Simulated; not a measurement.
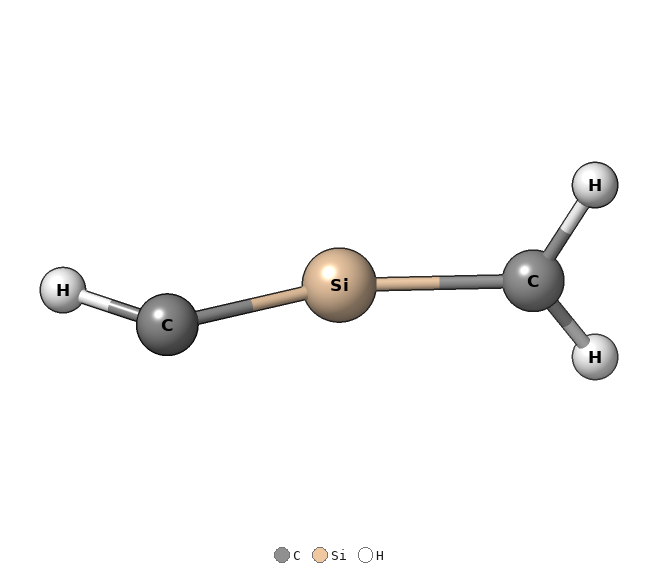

State: charge −1, singlet. The computed structure is the end point of a PBE0-D4/def2-TZVPD optimisation. No frequency run is at hand to confirm it as a minimum. Method: RKS PBE0-D4/def2-TZVPPD.

Computed properties:

The species is C2H3Si(-).
- HOMO energy (Kohn–Sham orbital): −0.31 eV

The PBE0-D4/def2-TZVPPD run behind this (6 atoms in its input) took 2.3 s of wall time on 2 threads of Arm Neoverse V1. The host was shared with other jobs. The program was a development build.
